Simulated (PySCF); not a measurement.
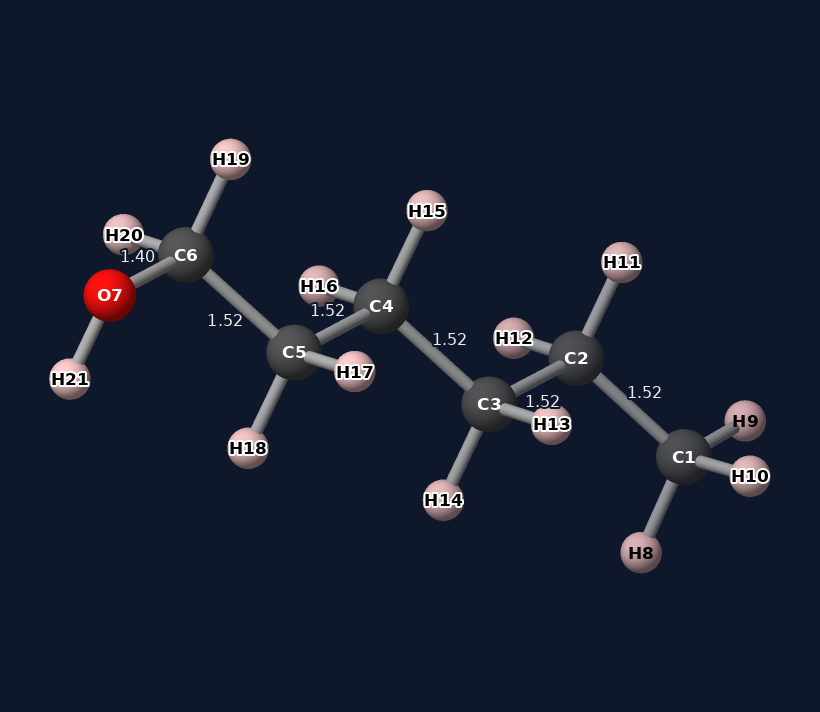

Bond lengths are marked in Å; every bond is drawn as one stick. The computed structure is the end point of a PBE0-D3(BJ)/def2-SVP optimisation. No frequency run is at hand to confirm it as a minimum.

**Assign a bond order to each marked bond.**

C1–C2 single; C2–C3 single; C3–C4 single; C4–C5 single; C5–C6 single; C6–O7 single.

**Give the structure as SMILES.**

CCCCCCO

The PBE0-D3(BJ)/def2-SVP geometry optimisation behind this (21 atoms in its input) took 49 s on one thread (processor not recorded).
